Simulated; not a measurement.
**Sb on Ti(0001), hcp start, 2x2 cell: photoemission fingerprints**

Aim: how the adsorbate changes the work function, the valence spectrum and the core levels in Sb on Ti(0001), hcp start, 2x2 cell. Spin–orbit coupling is left out of the bands throughout.

Main program and level: unnamed code; DFT, PBE, plane-wave PAW, default files, scalar-relativistic.

## 1. Set-up

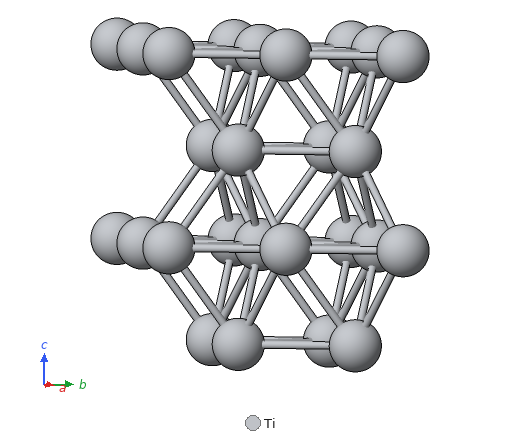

The cell as given, from the side, with the c axis up (titanium light grey). 2×2×1 cells are drawn. Some periodic images of atoms are drawn too.

The cell holds 4 atoms: 4 Ti. Its edges and angles: a = 2.940 Å, b = 2.940 Å, c = 21.975 Å, α = 90.0°, β = 90.0°, γ = 60.0°. It derives from Ti. Vacuum lies along c.

## 2. The clean face

The clean face is the reference for what the added atoms change.

The input, input.yaml:

```yaml
crystal:
  lattice:
    - [2.94, 0.0, 0.0]
    - [1.47, 2.5461146871, 0.0]
    - [0.0, 0.0, 21.975]
  atoms:
    - { symbol: Ti, position: [0.0, 0.0, 0.658703072] }
    - { symbol: Ti, position: [0.666666667, 0.666666667, 0.552901024] }
    - { symbol: Ti, position: [0.0, 0.0, 0.447098976] }
    - { symbol: Ti, position: [0.666666667, 0.666666667, 0.341296928] }
kpoints:
  mp_grid: { grid: [18, 18, 1] }
scf:
  occupations: { method: fermi_dirac, width: 0.05 }
  n_extra_bands: 12
hamiltonian:
  xc: pbe
  pseudopotentials: { kind: paw }
output:
  forces: true
  write_potential: true
  volumetric_format: []
  dos:
    projected: true
    de: 0.05
    e_range: [-30, 12]
    method: { smearing: { sigma: 0.1, scheme: gaussian } }
efield:
  axis: 3
  dipole_correction: true
relax:
  f_tol: 0.03
  max_steps: 50
  constraints: [{ sites: [2, 3] }]
```

On the command line:

```
$ dft run input.yaml --threads 8 --pin off --max-ram 20480MiB --backend cpu --events-out ev --progress --plain --runs-dir out
```

Numbers of over 12 decimals in the logs are rounded to 6 here.

The program printed:

```text
scf.n_extra_bands = 12 over 24 filled bands (N_el = 48.0): the run solves 36 bands
Engine: dft, aarch64-unknown-linux-gnu
Pseudopotentials: kind: paw
Pseudopotential: Ti, paw, valence charge 12, recommended cutoff 420 eV (normal), Ti.paw
Functional definition: PBE
  parameter kappa = 0.804
  parameter beta = 0.066725
  exchange = pbe_x(kappa = kappa, mu = beta*pi^2/3)
  correlation = pbe_c(beta = beta)
Crystal: 4 atoms, lattice volume = 164.496 Å³
Basis set: ecut = 420 eV, 3169 PW (Γ), exchange–correlation on 40×40×300 points (8 copies of the dense FFT grid, shifted against one another)
Bands: 36, of which v1, the nominal top of the filled ones, is band 24 counted from 1 (23 counted from 0)
Symmetry: 6 space group operations
k-points: 37 of 324 (time reversal used)
Non-local potential: Ti, projectors of the file, l = 0: 3, l = 1: 2, l = 2: 3, l = 3: 1
PAW form: soft (Blöchl's): semilocal exchange-correlation on the pseudo side does not see the compensation charge
PAW one-centre angular grid: Ti, 590 points (default); XC on 64 Gauss nodes
Initial density: superposition of atomic densities (neutral atoms: chi_scale 0, normalization atom), corrected by the library's trained network
Initial wavefunctions: pseudopotential atomic-orbital guess
Functional: x = pbe(κ = 0.804, μ = 0.219515), c = pbe(β = 0.066725)
SCF iter   1: F=—  HF=-9996.753415 eV  |F-HF|=—  |Δ(HF+E_count)|=         —  Δρ=7.39e-3  dr2=4.71e-1  ethr=1.77e-3  p=0.000 e·Å  D=1.28e-13 V/Å  ΔV_dip=-0.00 eV  dr2_dipole=6.08e-8  V_vac-E_F(+/−)=4.13/4.13 eV  ⟨swp⟩=6.5  Hψ=5694  notcnv=0  defer=11
efield: sawtooth ramp at fractional position 0.9500 (placed from the atoms, in the widest stretch of the axis that holds none; the zero of the levels goes with the place), width 0.1000; the density the first Hamiltonian is built on has a dipole p = 0.000 e·Å; the dipole correction subtracts the counter field D = 1.28e-13 V/Å, which shifts the + side's vacuum level by -0.00 eV against the − side's; the planar-averaged density in the ramp window peaks in size at 1.7e-4 e/Å³
preconditioner: auto → LDOS  [metal: Δε(μ)=0.007 eV  Ē_g=3.047 eV  σ=0.050 eV  W_gap=0.03  n_scr=14 (ndim 8)  ℏωp=11.6 eV  f_vac=0.495  D(μ)=8.64/eV (n_scr^D=98)  β→1.0]
SCF iter   2: F=—  HF=-9996.743258 eV  |F-HF|=—  |Δ(HF+E_count)|=   1.02e-2  Δρ=2.68e-3  dr2=3.00e-2  ethr=9.82e-4  p=-0.000 e·Å  D=-4.58e-5 V/Å  ΔV_dip=0.00 eV  dr2_dipole=7.87e-6  V_vac-E_F(+/−)=4.40/4.40 eV  ⟨swp⟩=2.0  Hψ=1845  notcnv=0  defer=31
SCF iter   3: F=—  HF=-9996.742977 eV  |F-HF|=—  |Δ(HF+E_count)|=   2.81e-4  Δρ=9.14e-4  dr2=3.90e-3  ethr=6.25e-5  p=-0.000 e·Å  D=-7.91e-6 V/Å  ΔV_dip=0.00 eV  dr2_dipole=1.12e-5  V_vac-E_F(+/−)=4.40/4.40 eV  ⟨swp⟩=2.1  Hψ=1927  notcnv=0  defer=52
SCF iter   4: F=—  HF=-9996.742847 eV  |F-HF|=—  |Δ(HF+E_count)|=   1.30e-4  Δρ=2.48e-4  dr2=1.25e-4  ethr=8.13e-6  p=-0.000 e·Å  D=-2.11e-5 V/Å  ΔV_dip=0.00 eV  dr2_dipole=7.83e-9  V_vac-E_F(+/−)=4.43/4.43 eV  ⟨swp⟩=2.0  Hψ=1555  notcnv=0  defer=48
SCF iter   5: F=—  HF=-9996.742906 eV  |F-HF|=—  |Δ(HF+E_count)|=   5.91e-5  Δρ=1.31e-4  dr2=5.36e-5  ethr=2.60e-7  p=0.000 e·Å  D=1.00e-5 V/Å  ΔV_dip=-0.00 eV  dr2_dipole=4.12e-7  V_vac-E_F(+/−)=4.45/4.45 eV  ⟨swp⟩=3.2  Hψ=2343  notcnv=0  defer=48
SCF iter   6: F=-9996.742905 eV  HF=-9996.742913 eV  |F-HF|=8.31e-6  |Δ(HF+E_count)|=   7.38e-6  Δρ=4.91e-5  dr2=1.25e-5  ethr=4.69e-8  p=0.000 e·Å  D=3.31e-6 V/Å  ΔV_dip=-0.00 eV  dr2_dipole=3.26e-8  V_vac-E_F(+/−)=4.46/4.46 eV  ⟨swp⟩=12.7  Hψ=9952  notcnv=0
SCF 1 converged in 6 iterations: F = -9996.742905 eV  dr2 = 1.25e-5
  greatest PAW one-centre occupation: 0.999 electrons in one spin orbital (limit 2), on the Ti atom at site 1 (counted from 0), in its partial waves of l = 0
relax step   1: F+E_penalty+E_count = -9996.74290489 eV  Δ(F+E_penalty+E_count) = +0.000e0 eV  max|allowed force component| = 7.012e-1 eV/Å  Δτ_max = 0.0000 Å  (6 SCF iters, dr2 threshold 2.25e-5 eV, accepted)
Initial density: handed on by an earlier stage of this run
Initial wavefunctions: those handed on with the density
SCF iter   1: F=—  HF=-9996.941472 eV  |F-HF|=—  |Δ(HF+E_count)|=         —  Δρ=1.61e-2  dr2=4.30e0  ethr=3.10e-3  p=0.000 e·Å  D=3.56e-6 V/Å  ΔV_dip=-0.00 eV  dr2_dipole=9.71e-1  V_vac-E_F(+/−)=4.48/4.48 eV  ⟨swp⟩=4.5  Hψ=3710  notcnv=0  defer=2
efield: sawtooth ramp at fractional position 0.9500 (handed on by an earlier solve), width 0.1000; the density the first Hamiltonian is built on has a dipole p = 0.000 e·Å; the dipole correction subtracts the counter field D = 3.56e-6 V/Å, which shifts the + side's vacuum level by -0.00 eV against the − side's; the planar-averaged density in the ramp window peaks in size at 1.4e-5 e/Å³
preconditioner: auto → LDOS  [metal: Δε(μ)=0.006 eV  Ē_g=3.138 eV  σ=0.050 eV  W_gap=0.03  n_scr=14 (ndim 8)  ℏωp=11.6 eV  f_vac=0.503  D(μ)=7.29/eV (n_scr^D=72)  β→1.0]
SCF iter   2: F=—  HF=-9996.822133 eV  |F-HF|=—  |Δ(HF+E_count)|=   1.19e-1  Δρ=8.09e-3  dr2=4.53e-1  ethr=3.10e-3  p=0.013 e·Å  D=1.38e-2 V/Å  ΔV_dip=-0.30 eV  dr2_dipole=5.73e-3  V_vac-E_F(+/−)=4.17/4.47 eV  ⟨swp⟩=2.0  Hψ=2274  notcnv=0  defer=43
SCF iter   3: F=—  HF=-9996.785849 eV  |F-HF|=—  |Δ(HF+E_count)|=   3.63e-2  Δρ=2.53e-3  dr2=6.08e-2  ethr=9.43e-4  p=0.006 e·Å  D=7.08e-3 V/Å  ΔV_dip=-0.16 eV  dr2_dipole=1.10e-2  V_vac-E_F(+/−)=4.33/4.48 eV  ⟨swp⟩=2.1  Hψ=1999  notcnv=0  defer=43
SCF iter   4: F=—  HF=-9996.781000 eV  |F-HF|=—  |Δ(HF+E_count)|=   4.85e-3  Δρ=8.99e-4  dr2=1.02e-2  ethr=1.27e-4  p=0.007 e·Å  D=7.43e-3 V/Å  ΔV_dip=-0.16 eV  dr2_dipole=3.84e-3  V_vac-E_F(+/−)=4.32/4.49 eV  ⟨swp⟩=2.1  Hψ=1990  notcnv=0  defer=43
SCF iter   5: F=—  HF=-9996.780998 eV  |F-HF|=—  |Δ(HF+E_count)|=   1.45e-6  Δρ=1.95e-4  dr2=1.81e-4  ethr=2.13e-5  p=0.007 e·Å  D=7.32e-3 V/Å  ΔV_dip=-0.16 eV  dr2_dipole=5.31e-5  V_vac-E_F(+/−)=4.33/4.49 eV  ⟨swp⟩=1.1  Hψ=1335  notcnv=0  defer=43
SCF iter   6: F=—  HF=-9996.781011 eV  |F-HF|=—  |Δ(HF+E_count)|=   1.26e-5  Δρ=7.77e-5  dr2=3.08e-5  ethr=3.76e-7  p=0.006 e·Å  D=7.14e-3 V/Å  ΔV_dip=-0.16 eV  dr2_dipole=6.00e-6  V_vac-E_F(+/−)=4.33/4.49 eV  ⟨swp⟩=2.0  Hψ=1610  notcnv=0  defer=43
SCF iter   7: F=-9996.781017 eV  HF=-9996.781017 eV  |F-HF|=1.08e-7  |Δ(HF+E_count)|=   6.52e-6  Δρ=2.86e-5  dr2=2.25e-6  ethr=6.40e-8  p=0.006 e·Å  D=7.01e-3 V/Å  ΔV_dip=-0.15 eV  dr2_dipole=4.69e-7  V_vac-E_F(+/−)=4.34/4.49 eV  ⟨swp⟩=14.6  Hψ=10047  notcnv=0
SCF 2 converged in 7 iterations: F = -9996.781017 eV  dr2 = 2.25e-6
  greatest PAW one-centre occupation: 0.999 electrons in one spin orbital (limit 2), on the Ti atom at site 2 (counted from 0), in its partial waves of l = 0
relax step   2: F+E_penalty+E_count = -9996.78101737 eV  Δ(F+E_penalty+E_count) = -3.811e-2 eV  max|allowed force component| = 4.815e-1 eV/Å  Δτ_max = 0.1362 Å  (7 SCF iters, dr2 threshold 3.07e-5 eV, accepted)
iter 1 solved again at ethr=1.00e-3 eV; its pass at ethr=3.10e-3 eV (dr2=4.80e-1 eV) is discarded
SCF iter   1: F=—  HF=-9996.820020 eV  |F-HF|=—  |Δ(HF+E_count)|=         —  Δρ=5.96e-3  dr2=3.96e-1  ethr=1.00e-3  p=0.006 e·Å  D=7.01e-3 V/Å  ΔV_dip=-0.15 eV  dr2_dipole=6.13e-3  V_vac-E_F(+/−)=4.33/4.48 eV  ⟨swp⟩=1.0  Hψ=4421  notcnv=0  defer=38
efield: sawtooth ramp at fractional position 0.9500 (handed on by an earlier solve), width 0.1000; the density the first Hamiltonian is built on has a dipole p = 0.006 e·Å; the dipole correction subtracts the counter field D = 7.01e-3 V/Å, which shifts the + side's vacuum level by -0.15 eV against the − side's; the planar-averaged density in the ramp window peaks in size at 1.4e-5 e/Å³
preconditioner: auto → LDOS  [metal: Δε(μ)=0.017 eV  Ē_g=3.079 eV  σ=0.050 eV  W_gap=0.09  n_scr=14 (ndim 8)  ℏωp=11.6 eV  f_vac=0.498  D(μ)=8.29/eV (n_scr^D=98)  β→1.0]
SCF iter   2: F=—  HF=-9996.802402 eV  |F-HF|=—  |Δ(HF+E_count)|=   1.76e-2  Δρ=3.08e-3  dr2=6.95e-2  ethr=8.25e-4  p=0.002 e·Å  D=2.10e-3 V/Å  ΔV_dip=-0.05 eV  dr2_dipole=2.28e-4  V_vac-E_F(+/−)=4.45/4.50 eV  ⟨swp⟩=2.1  Hψ=1820  notcnv=0  defer=38
SCF iter   3: F=—  HF=-9996.799611 eV  |F-HF|=—  |Δ(HF+E_count)|=   2.79e-3  Δρ=8.66e-4  dr2=5.60e-3  ethr=1.45e-4  p=0.004 e·Å  D=3.96e-3 V/Å  ΔV_dip=-0.09 eV  dr2_dipole=5.02e-5  V_vac-E_F(+/−)=4.40/4.49 eV  ⟨swp⟩=2.0  Hψ=1965  notcnv=0  defer=41
SCF iter   4: F=—  HF=-9996.799240 eV  |F-HF|=—  |Δ(HF+E_count)|=   3.71e-4  Δρ=2.70e-4  dr2=2.30e-4  ethr=1.17e-5  p=0.003 e·Å  D=3.58e-3 V/Å  ΔV_dip=-0.08 eV  dr2_dipole=6.97e-7  V_vac-E_F(+/−)=4.41/4.49 eV  ⟨swp⟩=2.0  Hψ=1606  notcnv=0  defer=43
SCF iter   5: F=-9996.799253 eV  HF=-9996.799252 eV  |F-HF|=8.52e-7  |Δ(HF+E_count)|=   1.22e-5  Δρ=7.43e-5  dr2=1.18e-5  ethr=3.02e-8  p=0.003 e·Å  D=3.50e-3 V/Å  ΔV_dip=-0.08 eV  dr2_dipole=8.53e-7  V_vac-E_F(+/−)=4.41/4.49 eV  ⟨swp⟩=13.4  Hψ=11227  notcnv=0
SCF 3 converged in 5 iterations: F = -9996.799253 eV  dr2 = 1.18e-5
relax step   3: F+E_penalty+E_count = -9996.79925278 eV  Δ(F+E_penalty+E_count) = -1.824e-2 eV  max|allowed force component| = 8.403e-3 eV/Å  Δτ_max = 0.0668 Å  (5 SCF iters, dr2 threshold 1.45e-5 eV, accepted)
[...]
relax step   4: F+E_penalty+E_count = -9996.79926024 eV  Δ(F+E_penalty+E_count) = -7.453e-6 eV  max|allowed force component| = 6.557e-3 eV/Å  Δτ_max = 0.0000 Å  (5 SCF iters, accepted)
SCF iter   1: F=—  HF=-9996.799565 eV  |F-HF|=—  |Δ(HF+E_count)|=         —  Δρ=1.06e-3  dr2=2.18e-2  ethr=1.32e-4  p=0.003 e·Å  D=3.56e-3 V/Å  ΔV_dip=-0.08 eV  dr2_dipole=5.05e-3  V_vac-E_F(+/−)=4.41/4.48 eV  ⟨swp⟩=2.0  Hψ=2252  notcnv=0  defer=9
efield: sawtooth ramp at fractional position 0.9500 (handed on by an earlier solve), width 0.1000; the density the first Hamiltonian is built on has a dipole p = 0.003 e·Å; the dipole correction subtracts the counter field D = 3.56e-3 V/Å, which shifts the + side's vacuum level by -0.08 eV against the − side's; the planar-averaged density in the ramp window peaks in size at 1.4e-5 e/Å³
preconditioner: auto → LDOS  [metal: Δε(μ)=0.007 eV  Ē_g=3.087 eV  σ=0.050 eV  W_gap=0.04  n_scr=14 (ndim 8)  ℏωp=11.6 eV  f_vac=0.498  D(μ)=8.12/eV (n_scr^D=86)  β→1.0]
SCF iter   2: F=—  HF=-9996.799266 eV  |F-HF|=—  |Δ(HF+E_count)|=   2.98e-4  Δρ=3.37e-4  dr2=7.20e-4  ethr=4.54e-5  p=0.004 e·Å  D=3.91e-3 V/Å  ΔV_dip=-0.09 eV  dr2_dipole=1.98e-5  V_vac-E_F(+/−)=4.40/4.48 eV  ⟨swp⟩=1.0  Hψ=1628  notcnv=0  defer=9
SCF iter   3: F=—  HF=-9996.799265 eV  |F-HF|=—  |Δ(HF+E_count)|=   1.76e-6  Δρ=1.31e-4  dr2=1.15e-4  ethr=1.50e-6  p=0.003 e·Å  D=3.72e-3 V/Å  ΔV_dip=-0.08 eV  dr2_dipole=1.20e-5  V_vac-E_F(+/−)=4.40/4.48 eV  ⟨swp⟩=1.4  Hψ=1306  notcnv=0  defer=9
SCF iter   4: F=—  HF=-9996.799256 eV  |F-HF|=—  |Δ(HF+E_count)|=   8.39e-6  Δρ=1.56e-5  dr2=1.77e-6  ethr=2.39e-7  p=0.003 e·Å  D=3.68e-3 V/Å  ΔV_dip=-0.08 eV  dr2_dipole=2.07e-7  V_vac-E_F(+/−)=4.40/4.48 eV  ⟨swp⟩=2.0  Hψ=1463  notcnv=0  defer=9
SCF iter   5: F=—  HF=-9996.799270 eV  |F-HF|=—  |Δ(HF+E_count)|=   1.38e-5  Δρ=9.76e-6  dr2=8.44e-7  ethr=2.08e-10  p=0.003 e·Å  D=3.64e-3 V/Å  ΔV_dip=-0.08 eV  dr2_dipole=2.13e-7  V_vac-E_F(+/−)=4.40/4.48 eV  ⟨swp⟩=11.9  Hψ=8592  notcnv=0
SCF iter   6: F=-9996.799270 eV  HF=-9996.799270 eV  |F-HF|=7.52e-9  |Δ(HF+E_count)|=   1.40e-8  Δρ=2.67e-6  dr2=2.35e-8  ethr=2.08e-10  p=0.003 e·Å  D=3.61e-3 V/Å  ΔV_dip=-0.08 eV  dr2_dipole=5.55e-9  V_vac-E_F(+/−)=4.41/4.48 eV  ⟨swp⟩=8.6  Hψ=7913  notcnv=0
SCF 5 converged in 6 iterations: F = -9996.799270 eV  dr2 = 2.35e-8
relax step   5: F+E_penalty+E_count = -9996.79927011 eV  Δ(F+E_penalty+E_count) = -9.870e-6 eV  max|allowed force component| = 5.147e-3 eV/Å  Δτ_max = 0.0064 Å  (6 SCF iters, accepted)
NSCF: frozen V_eff on 37 k-points
the band table was solved once a step of the walk had ended and its energy, with any forces and stress, was formed, with the checks that follow a solve (6392 applications of the Hamiltonian). They found nothing against the state; the energy, forces and stress were not computed again (output.eigenvalues in the input reference)
WARN: The output density's exchange-correlation potential varies sharply where the density is thin. Do not read a vacuum level from v_tot or v_xc, or from such a field of the output density. On a cell that repeats whose density bears no net charge and no dipole along the vacuum's axis use v_es (v_loc + v_h of the components); under efield.dipole_correction with no amplitude use v_es + v_field, which holds any externa [...]
SCF converged after 6 iterations
Free energy (F): -9996.799270 eV
Harris-Foulkes:  -9996.799270 eV  (|F-HF|=7.52e-9)
Internal energy: -9996.733023 eV  (E = F + TS)
E sigma→0 (E₀):  -9996.766147 eV
Entropy (-TS):   -0.066247 eV (-16.562 meV/atom)
Fermi energy:    3.239086 eV
Dipole field:    D = 0.003495 V/Å  (p = 0.003178 e·Å, saw-weighted, corrected)
Work function:   Φ+ = 4.4068 eV   Φ− = 4.4836 eV
Levels:          The Fermi level and band energies are counted from a zero that moves with the ramp; work functions are not
--- Per-component energies (eV) ---
  E_band       = -1115.332014
  E_kinetic    = 1086.479503
  E_local      = -38554.866257  (includes V_loc(G=0)·N_el)
  E_nonlocal   = 34.203733
  E_hartree    = 18743.724081
  E_xc         = -387.284996
  E_vxc        = -484.237308  (∫ρ·V_xc dr)
  E_paw        = -4190.839467  (= ΣΔE_a)
  E_vpaw       = -684.380514  (= ΣTr[D̂ρ^β])
  E_aug_tail   = 0.000476  (compensation charges beyond the density's cutoff)
  E_efield     = 0.000006  (sawtooth field / dipole correction)
  E_vefield    = -0.000485  (∫n·V_field dr)
  E_ewald      = 13271.849899
  E_smearing   = -0.066247  (= −TS)
  E_closure    = -0.000000  (closes the sum)
  Σ components = -9996.799270   (vs F -9996.799270, Δ=0.00e0)
--- Forces (eV/Å), atoms counted from 1 ---
  atom   1  Ti     0.00000000     0.00000000     0.00145703
  atom   2  Ti    -0.00000000     0.00000000     0.00514699
  atom   3  Ti     0.00000000     0.00000000    -0.61537145
  atom   4  Ti    -0.00000000     0.00000000     0.60872941
  max |Σ_I F_I| component: 3.80e-5 eV/Å
--- Band table (eV; the first three rows and the last of 37) ---
  k-point 0: bands = [... 20 lower, 2.9799, 3.2280, 3.6801, 3.7355, 3.8833, 3.8833, 3.9562, 3.9562, ... 8 higher]
  k-point 1: bands = [... 20 lower, 2.9535, 3.2194, 3.5882, 3.6563, 3.8493, 3.9308, 3.9316, 4.0074, ... 8 higher]
  k-point 2: bands = [... 20 lower, 2.8570, 3.1426, 3.3605, 3.5544, 3.6995, 3.8114, 4.0037, 4.0618, ... 8 higher]
  k-point 36: bands = [... 20 lower, 2.0654, 2.4456, 2.5173, 3.1842, 3.1915, 3.3226, 3.3631, 3.5119, ... 8 higher]
--- Relaxed structure (5 steps of the walk, 5 accepted, 0 SCFs on fresh bases) ---
  F+E_penalty+E_count = -9996.79927011 eV   max|allowed force component| = 5.147e-3 eV/Å
  atoms:
    - { symbol: Ti, position: [0, 0, 0.655254] }
    - { symbol: Ti, position: [0.666667, 0.666667, 0.556889] }
    - { symbol: Ti, position: [0.0, 0.0, 0.447098976] }
    - { symbol: Ti, position: [0.666667, 0.666667, 0.341297] }
```

Elapsed: 13 s, on 8 threads of Arm Neoverse V1, shared host; peak memory 0.64 GiB; 93 s of CPU time.

Relaxation path:

| step | energy less that of the first step (eV) | largest force component (eV/Å) |
| --- | --- | --- |
| 1 | 0.0000 | 0.7012 |
| 2 | -0.0381 | 0.4815 |
| 3 | -0.0563 | 0.0084 |
| 4 | -0.0564 | 0.0066 |
| 5 | -0.0564 | 0.0051 |

The run keeps the 6 symmetry operations that it works with, so distortions that break them were not tested.

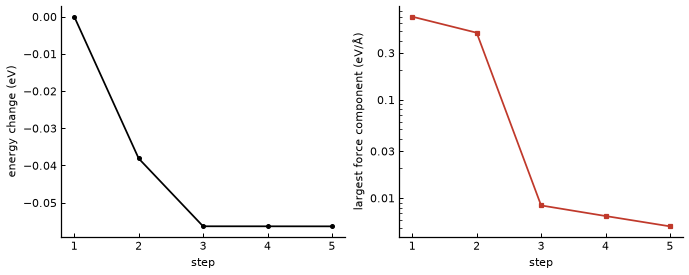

Energy and largest force along the relaxation.

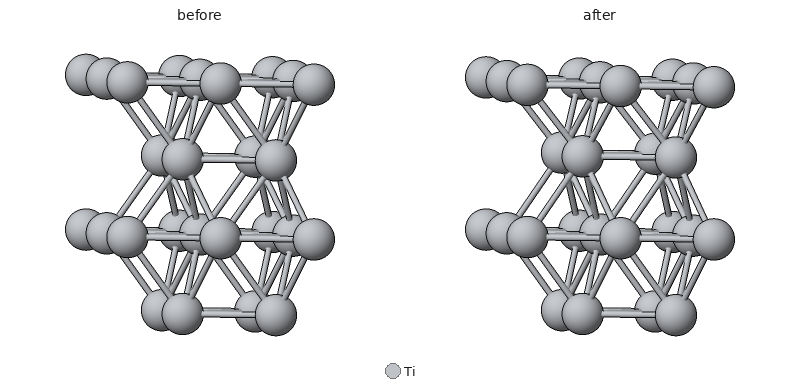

The structure before and after the relaxation, drawn at the same scale.

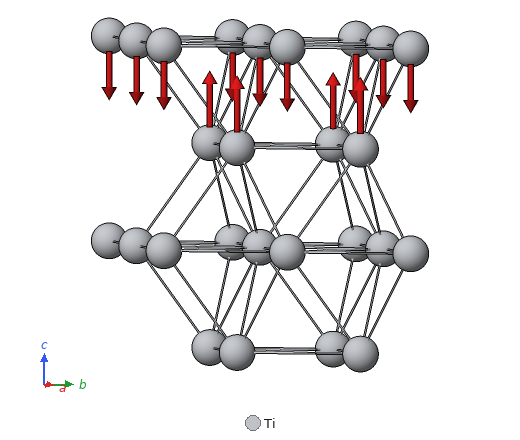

Displacements in the relaxation, exaggerated; the longest in the cell stands for 0.09 Å. 2×2×1 cells are drawn. Some periodic images of atoms are drawn too.

The atoms that moved most (Å):

| atom | dx | dy | dz | length |
| --- | --- | --- | --- | --- |
| Ti2 | 0.000 | 0.000 | 0.088 | 0.088 |
| Ti1 | 0.000 | 0.000 | -0.076 | 0.076 |

This step gave:

```
free energy                                    : -9996.7993 eV
energy at zero smearing                        : -9996.7661 eV
smearing term TS                               : 0.06625 eV
Fermi energy                                   : 3.239 eV
symmetry operations                            : 6
zero of energy                                 : Fermi level
share of occupied states in no projected shell : 0.0327 of the occupied states in the window
DOS at the Fermi level                         : 8.185 states/eV/cell
work function, upper face                      : 4.405 eV
work function, lower face                      : 4.484 eV
```

The planar mean, electrostatic potential oscillates, so the rows of the table below give means over windows of 2 Å about each position, cut where the curve ends. Its maxima inside the range that stand out by 2 % of the span (Å: eV): 8.6: -0.321, 11.0: -0.0502, 13.3: -1.41. Its minima: 7.5: -12.9, 9.8: -12.7, 12.2: -12.6, 14.4: -12.8.

From the Fermi level. Planar mean, electrostatic potential against z; means over each step:

| z (Å) | planar mean, electrostatic potential (eV) |
| --- | --- |
| 0 | 4.46 |
| 2 | 4.48 |
| 4 | 4.44 |
| 6 | 0.950 |
| 8 | -7.01 |
| 10 | -7.58 |
| 12 | -7.48 |
| 14 | -7.68 |
| 16 | 1.50 |
| 18 | 4.37 |
| 20 | 4.41 |

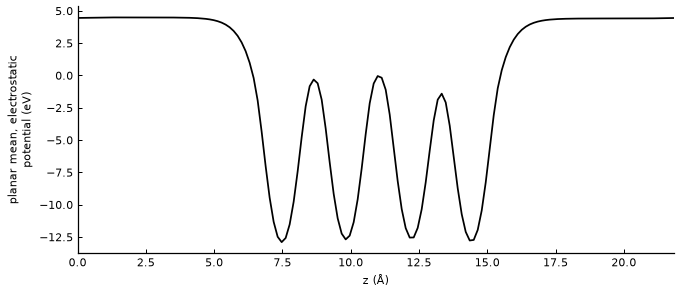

Planar mean, electrostatic potential against z.

Recipe: projected DOS times atomic cross section and asymmetry factor (linear light, 0° from the polarisation), occupied states only, Fermi edge at 300 K, a Lorentzian width of 0.2 eV growing by 0.03 eV per eV of binding energy, and a resolution of 0.3 eV. Each atom is damped by exp[−depth/(λ cos θ)], θ = 0° from the normal, λ from the universal curve. Curves are cut 10 eV under the photon energy, above any shell that the free atom's threshold puts out of reach, or at the lower edge of the window: 7.5 eV at 21.2 eV, 7.5 eV at 60 eV, 7.5 eV at 1486.7 eV, 7.5 eV at 5950 eV and 7.5 eV at 9251.7 eV. Matrix elements of the solid and inelastic losses aren't modelled, nor non-dipole terms, which matter above 3 keV.

How the area divides among the shells (%):

| shell | 21.2 eV | 60 eV | 1486.7 eV | 5950 eV | 9251.7 eV |
| --- | --- | --- | --- | --- | --- |
| Ti 4s | 2.5 | 1.9 | 56.2 | 95.3 | 97.8 |
| Ti 4p* | 0.2 | 0.1 | 1.8 | 0.8 | 0.5 |
| Ti 3d | 97.3 | 98.1 | 42.0 | 4.0 | 1.7 |

At the Fermi level the DOS is 8.18 states/eV a cell, and on the broadened curves Ti 3d holds 85 % of the total there.

(Part 1 of 4 ends here.)

[Logs are printed without paths, hosts, clocks, repeated set-up lines and the standing remarks that a program may print on its own settings, such as how far it seeks lower states.]

[Hosts, paths, dates, database ids (printed as entryN), source tags and the programs' standing remarks are cut or masked in the printed files.]

[Maps of the electrostatic potential energy from the program leave out the sawtooth potential of an applied field or a dipole correction, so their vacuum need not be flat; work functions include it.]
